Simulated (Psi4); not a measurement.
# ZnH2: single-point calculation

ZnH2, computed with LCCSD/def2-SVP, RHF, ZORA (Psi4 1.11).

A bond length was changed on purpose from its optimised value.

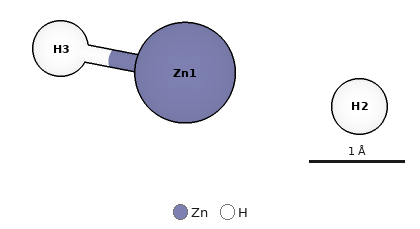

The input geometry (ball-and-stick view, seen at a tilt; atoms are numbered from 1 in the order of the input). Sticks mark near contacts. Bond lengths as drawn: H–Zn 1.50 Å.

Input (input.json)
```
{
 "schema_name": "qcschema_input",
 "schema_version": 1,
 "molecule": {
  "schema_name": "qcschema_molecule",
  "schema_version": 2,
  "symbols": ["Zn", "H", "H"],
  "geometry": [0.01425231, 0.01720596, -1.13328387, -0.03424184, -0.04221648, 2.83251049, 0.04771936, 0.0589689, -3.96549201],
  "molecular_charge": 0,
  "molecular_multiplicity": 1,
  "fix_symmetry": "c1"
 },
 "driver": "energy",
 "model": {
  "method": "lccsd",
  "basis": "def2-SVP"
 },
 "keywords": {
  "reference": "rhf",
  "scf_type": "pk",
  "relativistic": "zora"
 }
}
```

Command:
```bash
psi4 --qcschema input.json -n 1 --memory 1600MB
```

The program's output
```
Psi4 1.11 release

Relativistic analytic gradients are not implemented yet, re-routing to finite differences.

   => Loading Basis Set <=

    Name: DEF2-SVP
    Role: ORBITAL
    Keyword: BASIS

         ---------------------------------------------------------
                                   SCF
                              RHF Reference
                        1 Threads,   1525 MiB Core
         ---------------------------------------------------------

  ==> Geometry <==

    Molecular point group: c1
    Full point group: Cs

    Geometry (in Bohr), charge = 0, multiplicity = 1:

       Center              X                  Y                   Z               Mass
    ------------   -----------------  -----------------  -----------------  -----------------
         ZN          -0.000333927509    -0.017324845811     0.000000000000    63.929142010000
         H            0.071396162604     3.948562496127    -0.000000000000     1.007825032230
         H           -0.050214212878    -2.849599389708     0.000000000000     1.007825032230

  Running in c1 symmetry.

  Rotational constants: A = 51297833.92154  B =      2.51631  C =      2.51631 [cm^-1]
  Rotational constants: A = 1537870372141.30957  B =  75437.13396  C =  75437.13026 [MHz]
  Nuclear repulsion =   18.300900696995097

  Charge       = 0
  Multiplicity = 1
  Electrons    = 32
  Nalpha       = 16
  Nbeta        = 16

  ==> Algorithm <==

  SCF Algorithm Type is PK.
  DIIS enabled.
  MOM disabled.
  Fractional occupation disabled.
  Guess Type is SAD.
  Energy threshold   = 1.00e-08
  Density threshold  = 1.00e-08
  Integral threshold = 1.00e-12

  ==> Primary Basis <==

  Basis Set: DEF2-SVP
    Blend: DEF2-SVP
    Number of shells: 17
    Number of basis functions: 41
    Number of Cartesian functions: 46
    Spherical Harmonics?: true
    Max angular momentum: 3

  ==> Integral Setup <==

  Using in-core PK algorithm.
   Calculation information:
      Number of atoms:                   3
      Number of AO shells:              17
      Number of primitives:             39
      Number of atomic orbitals:        46
      Number of basis functions:        41

      Integral cutoff                 1.00e-12
      Number of threads:                 1

  Performing in-core PK
  Using 742182 doubles for integral storage.
  We computed 11779 shell quartets total.
  Whereas there are 11781 unique shell quartets.

  ==> DiskJK: Disk-Based J/K Matrices <==

    J tasked:                  Yes
    K tasked:                  Yes
    wK tasked:                  No
    Memory [MiB]:             1144
    Schwarz Cutoff:          1E-12

 OEINTS: Using relativistic (ZORA) kinetic integrals.

        ____  ____  ___  ___
       /_  / / __ \/ _ \/ _ |
        / /_/ /_/ / , _/ __ |
       /___/\____/_/|_/_/ |_|
      ========================

  ==> ZORA Details <==
    Total number of grid points: 734634
    Total number of batches: 5102
    Using 1 thread(s)

  Minimum eigenvalue in the overlap matrix is 9.7002370493E-02.
  Reciprocal condition number of the overlap matrix is 3.1378412673E-02.
    Using symmetric orthogonalization.

  ==> Pre-Iterations <==

  SCF Guess: Superposition of Atomic Densities via on-the-fly atomic UHF (no occupation information).

   -------------------------
    Irrep   Nso     Nmo
   -------------------------
     A         41      41
   -------------------------
    Total      41      41
   -------------------------

  ==> Iterations <==

                        Total Energy        Delta E     RMS |[F,P]|

   @RHF iter SAD: -1797.85874489847652   -1.79786e+03   0.00000e+00
   @RHF iter   1: -1800.81398818480579   -2.95524e+00   4.91429e-02 DIIS/ADIIS
   @RHF iter   2: -1799.39811474980138    1.41587e+00   8.13331e-02 DIIS/ADIIS
   @RHF iter   3: -1802.31464131537382   -2.91653e+00   3.17603e-03 DIIS/ADIIS
   @RHF iter   4: -1802.33179156437927   -1.71502e-02   7.87984e-04 DIIS/ADIIS
   @RHF iter   5: -1802.33344834958098   -1.65679e-03   2.28436e-04 DIIS/ADIIS
   @RHF iter   6: -1802.33354700126597   -9.86517e-05   5.96901e-05 DIIS
   @RHF iter   7: -1802.33355034114970   -3.33988e-06   5.30797e-06 DIIS
   @RHF iter   8: -1802.33355037650585   -3.53562e-08   6.89453e-07 DIIS
   @RHF iter   9: -1802.33355037783258   -1.32673e-09   1.75580e-07 DIIS
   @RHF iter  10: -1802.33355037788783   -5.52518e-11   1.81013e-08 DIIS
   @RHF iter  11: -1802.33355037788760    2.27374e-13   3.63283e-09 DIIS
  Energy and wave function converged.

  ==> Post-Iterations <==

    Orbital Energies [Eh]
    ---------------------

    Doubly Occupied:

       1A   -361.906399     2A    -45.546271     3A    -39.469190
       4A    -39.469190     5A    -39.466115     6A     -5.829120
       7A     -3.941396     8A     -3.941396     9A     -3.936822
      10A     -0.822676    11A     -0.822676    12A     -0.816094
      13A     -0.816094    14A     -0.815006    15A     -0.463975
      16A     -0.351004

    Virtual:

      17A      0.089189    18A      0.167009    19A      0.171280
      20A      0.171281    21A      0.381269    22A      0.728514
      23A      0.790225    24A      1.430148    25A      1.430148
      26A      1.592538    27A      1.609243    28A      1.609243
      29A      1.748160    30A      1.748160    31A      1.982365
      32A      1.982366    33A      2.007063    34A      2.513799
      35A      7.042710    36A      7.042710    37A      7.049202
      38A      7.049202    39A      7.057766    40A      7.057766
      41A      7.107722

    Final Occupation by Irrep:
              A
    DOCC [    16 ]
    NA   [    16 ]
    NB   [    16 ]

  @RHF Final Energy: -1802.33355037788760

   => Energetics <=

    Nuclear Repulsion Energy =             18.3009006969950967
    One-Electron Energy =               -2544.4420581079907606
    Two-Electron Energy =                 723.8076070331082974
    Total Energy =                      -1802.3335503778873772

Computation Completed

Properties will be evaluated at   0.000000,   0.000000,   0.000000 [a0]

Properties computed using the SCF density matrix

 Multipole Moments:

 ------------------------------------------------------------------------------------
     Multipole            Electronic (a.u.)      Nuclear  (a.u.)        Total (a.u.)
 ------------------------------------------------------------------------------------

 L = 1.  Multiply by 2.5417464519 to convert [e a0] to [Debye]
 Dipole X            :         -0.0227410            0.0111641           -0.0115768
 Dipole Y            :         -1.1899170            0.5792177           -0.6106993
 Dipole Z            :          0.0000000           -0.0000000            0.0000000
 Magnitude           :                                                    0.6108090

 ------------------------------------------------------------------------------------

	total time  =          6 seconds =       0.10 minutes
 MINTS: Wrapper to libmints.

   Calculation information:
      Number of threads:                 1
      Number of atoms:                   3
      Number of AO shells:              17
      Number of SO shells:              17
      Number of primitives:             39
      Number of atomic orbitals:        46
      Number of basis functions:        41

      Number of irreps:                  1
      Integral cutoff                 1.00e-12
      Number of functions per irrep: [  41 ]

 OEINTS: Overlap, kinetic, potential, dipole, and quadrupole integrals
         stored in file 35.

      Computing two-electron integrals...done
      Computed 141422 non-zero two-electron integrals.
        Stored in file 33.

        ==> Transform all two-electron integrals <==

	Presorting SO-basis two-electron integrals.
	Sorting File: SO Ints (nn|nn) nbuckets = 1
	Constructing frozen core operators
	Starting first half-transformation.
	Sorting half-transformed integrals.
	First half integral transformation complete.
	Starting second half-transformation.
	Two-electron integral transformation complete.

	total time  =          1 seconds =       0.02 minutes

        **********************************************************
        *                                                        *
        *                   CCSD Integral Sort                   *
        *                                                        *
        **********************************************************

        CC integral sort will use                      5.72 mb

        Number of (ab|cd) temporary files:                2
        Number of (ab|ci) temporary files:                3
        Starting temporary file number:                 270

        Initial sort........done.

        Sort (IJ|KL)........done.
        Sort (IJ|KA) 1/2....done.
        Sort (IJ|KA) 2/2....done.
        Sort (IA|JB)........done.
        Sort (IJ|AB)........done.
        Sort (IA|BC) 1/3....done.
        Sort (IA|BC) 2/3....done.
        Sort (IA|BC) 3/3....done.
        Sort (AB|CD) 1/2....done.
        Sort (AB|CD) 2/2....done.

	total time  =          0 seconds =       0.00 minutes

        *******************************************************
        *                                                     *
        *                       CEPA(0)                       *
        *        Coupled Electron Pair Approximation          *
        *                  (Linearized CCSD)                  *
        *                                                     *
        *                                                     *
        *******************************************************

  ==> Input parameters <==

        Freeze core orbitals?                  no
        Use frozen natural orbitals?           no
        r_convergence:                  1.000e-07
        e_convergence:                  1.000e-06
        Number of DIIS vectors:                 8
        Number of frozen core orbitals:         0
        Number of active occupied orbitals:    16
        Number of active virtual orbitals:     25
        Number of frozen virtual orbitals:      0

  ==> Memory <==

        available memory =                           1525.88 mb
        minimum memory requirements for QCISD =         3.68 mb
        (T) algorithm:                                  3.38 mb (low-memory)
        memory requirements for QCISD(T) =              3.38 mb

  ==> Define tiling <==

        v(ab,cd) diagrams will be evaluated in   1 blocks.
        v(ab,ci) diagrams will be evaluated in   1 blocks over ov2.
        v(ab,ci) diagrams will be evaluated in   1 blocks over ov.

  Allocate cpu memory (     5.59 mb).....done.
  Initialize cpu memory..................done.

  Begin CEPA(0) iterations

   Iter  DIIS          Energy       d(Energy)          |d(T)|     time
      0   0 1   -0.3814703725   -7.4248717606    0.2313208320        0
      1   1 1   -0.3536040250    0.0278663475    0.0795936869        0
      2   2 1   -0.3713426919   -0.0177386669    0.0403540837        0
      3   3 1   -0.3755394674   -0.0041967755    0.0224882576        0
      4   4 1   -0.3770802272   -0.0015407598    0.0084146545        0
      5   5 1   -0.3773066011   -0.0002263739    0.0046946013        0
      6   6 1   -0.3773850898   -0.0000784887    0.0015008968        0
      7   7 1   -0.3773932681   -0.0000081783    0.0006262763        0
      8   8 1   -0.3773948293   -0.0000015612    0.0002143971        0
      9   8 2   -0.3773949848   -0.0000001555    0.0000922358        0
     10   8 3   -0.3773950149   -0.0000000301    0.0000361654        0
     11   8 4   -0.3773950193   -0.0000000044    0.0000129816        0
     12   8 5   -0.3773950200   -0.0000000007    0.0000059122        0
     13   8 6   -0.3773950201   -0.0000000001    0.0000025477        0
     14   8 7   -0.3773950201   -0.0000000000    0.0000012393        0
     15   8 8   -0.3773950202   -0.0000000000    0.0000004060        1
     16   8 1   -0.3773950202   -0.0000000000    0.0000001641        0
     17   8 2   -0.3773950202   -0.0000000000    0.0000000551        0

  CEPA(0) iterations converged!

  CEPA(0) variational energy:      -0.377395020152
  CEPA(0) transition energy:       -0.377395019630

        OS SCS-MP2 correlation energy:          -0.306371223297
        SS SCS-MP2 correlation energy:          -0.042053673236
        SCS-MP2 correlation energy:             -0.348424896533
      * SCS-MP2 total energy:                -1802.681975274421

        OS MP2 correlation energy:              -0.255309352748
        SS MP2 correlation energy:              -0.126161019708
        MP2 correlation energy:                 -0.381470372456
      * MP2 total energy:                    -1802.715020750343

        OS CEPA(0) correlation energy:          -0.264943269281
        SS CEPA(0) correlation energy:          -0.112451750349
        CEPA(0) correlation energy:             -0.377395020152
      * CEPA(0) total energy:                -1802.710945398039

  Total time for CEPA(0) iterations:       0.68 s (user)
                                        0.32 s (system)
                                           1 s (total)

  Time per iteration:                   0.04 s (user)
                                        0.02 s (system)
                                        0.06 s (total)

	total time  =          1 seconds =       0.02 minutes

    Psi4 run time: 0:00:07.77
```

File result.json
```
{
 "driver": "energy",
 "model": {
  "method": "lccsd",
  "basis": "def2-SVP"
 },
 "success": true,
 "return_result": -1802.7109453980395,
 "properties": {
  "calcinfo_nbasis": 41,
  "calcinfo_nmo": 41,
  "calcinfo_nalpha": 16,
  "calcinfo_nbeta": 16,
  "calcinfo_natom": 3,
  "nuclear_repulsion_energy": 18.300900696995097,
  "return_energy": -1802.7109453980395,
  "scf_one_electron_energy": -2544.4420581079908,
  "scf_two_electron_energy": 723.8076070331083,
  "scf_dipole_moment": [-0.011576844016117971, -0.610699283495074, 3.406702920755856e-14],
  "scf_total_energy": -1802.3335503778876,
  "scf_iterations": 11,
  "mp2_same_spin_correlation_energy": -0.1261610197078936,
  "mp2_opposite_spin_correlation_energy": -0.2553093527479155,
  "mp2_singles_energy": 0.0,
  "mp2_doubles_energy": -0.38147037245580906,
  "mp2_correlation_energy": -0.38147037245580906,
  "mp2_total_energy": -1802.7150207503435
 }
}
```

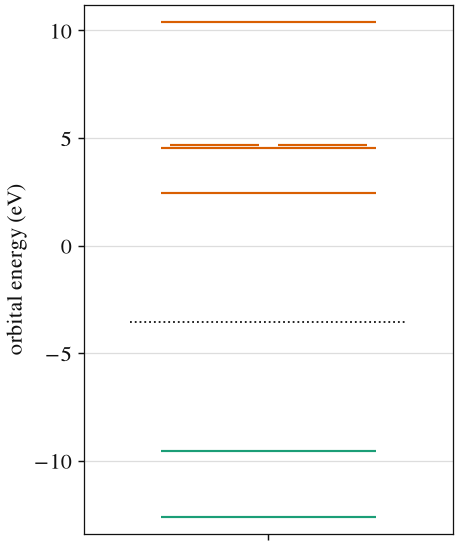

Orbital energies near the frontier (SCF reference); the dotted line parts filled from empty levels, and levels within 0.02 eV of each other stand side by side. Highest filled −9.55 eV, lowest empty 2.43 eV, 11.98 eV apart.

Results in brief

| quantity | value |
| --- | --- |
| outcome | converged |
| total energy | −1802.710945 hartree |
| SCF energy | −1802.333550 hartree |
| MP2 energy | −1802.715021 hartree |
| correlation energy | −0.377395 hartree |
| basis functions | 41 |
| HOMO of the SCF reference | −9.55 eV |
| LUMO of the SCF reference | 2.43 eV |
| hardware | 1 thread of Intel Xeon @ 2.50GHz (Skylake/Cascade Lake), 64 GiB of memory available, shared host |
| wall time | 9.9 s |
| peak memory | 0.31 GiB |
